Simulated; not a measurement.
# Phonon branches of Mg(0001) film of 2 layers

Mg(0001) film of 2 layers as a slab 3 Å thick; a = 3.082 Å in the plane. The plot shows phonons computed with PBEsol by linear response on a 6 × 6 × 1 mesh of wavevectors (a plane-wave cutoff of 420 eV and 12 × 12 × 1 k-points). The density of states is smoothed a little.

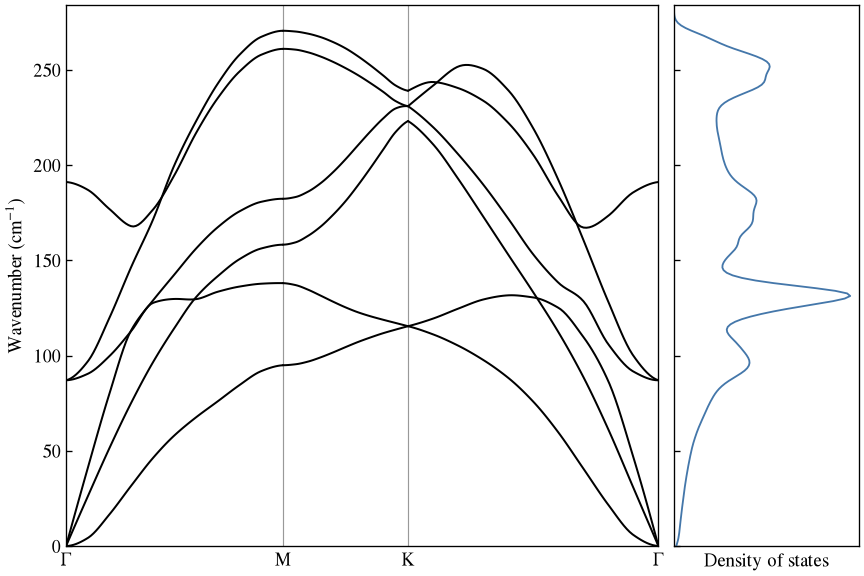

**What is the highest frequency on the path, in cm⁻¹ and in THz?** 270 cm⁻¹, which is 8.11 THz.

**How many atoms does the primitive cell hold, judging by the number of branches?** Two: there are 6 branches, three for each atom.

The run (DFPT phonons and electron-phonon coupling, PBEsol, Mg, 2 atoms, k-mesh 12×12×1, cutoff 420 eV, q-mesh 6×6×1, dense mesh 24×24×1) took 4.7 min on 4 threads of Arm Neoverse V1, shared host.
